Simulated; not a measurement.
**Mg₂Cd₃S₂: density, localisation and related maps**

The calculation's input:

```
crystal:
  lattice:
    - [-1.7754328095, 1.7754328095, 14.0284096115]
    - [1.7754328095, -1.7754328095, 14.0284096115]
    - [1.7754328095, 1.7754328095, -14.0284096115]
  atoms:
    - { symbol: Mg, position: [0.2089759101, 0.2089759101, 0.0] }
    - { symbol: Mg, position: [0.7910240899, 0.7910240899, 0.0] }
    - { symbol: Cd, position: [0.5677004097, 0.5677004097, 0.0] }
    - { symbol: Cd, position: [0.4322995903, 0.4322995903, 0.0] }
    - { symbol: Cd, position: [0.0, 0.0, 0.0] }
    - { symbol: S, position: [0.6987190662, 0.6987190662, 0.0] }
    - { symbol: S, position: [0.3012809338, 0.3012809338, 0.0] }
basis:
  ecutwfc: 420
kpoints:
  mp_grid: { grid: [12, 12, 12] }
  band_path:
    path:
      - [[0.0, 0.0, 0.0], [0.0, 0.0, 0.5], [0.25, 0.25, 0.25], [0.0, 0.5, 0.0], [0.0, 0.0, 0.0], [0.5, 0.5, -0.5], [0.25400435, 0.74599565, -0.25400435]]
      - [[-0.25400435, 0.25400435, 0.25400435], [0.0, 0.0, 0.0]]
      - [[0.0, 0.0, 0.5], [-0.00800869, 0.00800869, 0.5]]
      - [[0.5, 0.5, -0.00800869], [0.5, 0.5, -0.5]]
    npoints: 14
hamiltonian:
  xc: pbe
scf:
  occupations: { method: gaussian, width: 0.1 }
  n_extra_bands: 17
output:
  forces: true
  stress: true
  eigenvalues: true
  populations: true
  dos: { projected: true, de: 0.02, nscf_kmesh: { grid: [15, 15, 15] } }
  bader: true
  write_density: true
  write_potential: true
  elf: true
  volumetric_format: npy
```

Run with:

```sh
dft run input.yaml --threads 1 --pin off --max-ram 2560MiB --backend cpu --events-out ev --progress --plain --runs-dir out
```

Below, planes, directions and counts refer to the conventional cell (a = 3.55 Å, b = 3.55 Å, c = 28.06 Å, α = 90.00°, β = 90.00°, γ = 90.00°).

Space group I4/mmm; a generated structure, not necessarily the stable one.

Theory: DFT PBE, scalar-relativistic, plane waves, PAW.

Core electrons are frozen (PAW), and the valence fields are smoothed inside the atomic spheres.

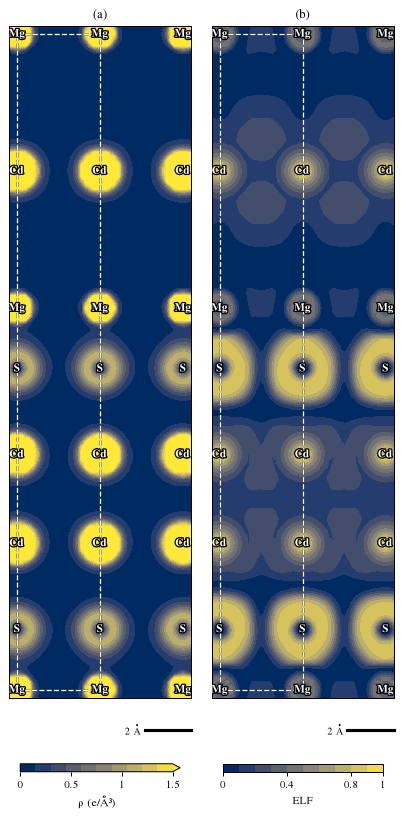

Figure 1. (a) valence electron density; (b) ELF on the (100) plane of the conventional cell.

Question: Interpret the plot.

Answer:
- The section cuts through Mg, Cd and S sites.
- Mg–S (2.59 Å): ρ is about 0.29 e/Å³ halfway; the ELF peaks at about 0.85 in the valence shell of S, 0.9 Å from its nucleus, and is about 0.75 at the midpoint.
- Between the atoms the lowest density in this plane is 0.008 e/Å³.
- The features right at Cd lie inside the PAW spheres, where the map follows smoothed inner orbitals and isn't to be read closely.

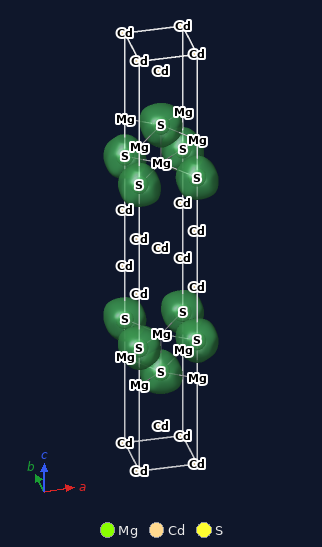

Figure 2. Isosurface of the ELF at 0.7 (green), seen at an oblique angle. Only the valence region is drawn (cores and ρ < 0.01 e/Å³ removed). Sticks mark near contacts.

Question: Describe the localisation domains.

Answer: At this value the surface marks out four regions wrapped around S (the valence shell of each), counted in one cell of 14 atoms. Any copies at cell faces, edges or corners count once.


Mg–S (2.53 Å): the ELF peaks at about 0.90 in the valence shell of S, 0.9 Å from its nucleus, and is about 0.75 at the midpoint. Cd–Cd (3.15 Å): the ELF is about 0.20 at the midpoint: no localised pair shows between them.

Question: Metal or insulator at this level of theory?

Answer: It is gapless in this calculation (a metal or semimetal).

Question: How much charge does the calculation move between the atoms?

Answer: Electrons move from Mg towards S. Bader charges: Mg +1.66, Cd 0.00 and S −1.67 e.

The PBE single point behind this (7 atoms in its input) took 3 min of wall time on one thread of Intel Xeon 6975P-C (Granite Rapids), with a peak memory of 2.1 GiB. The host was shared, and the program was a development build.
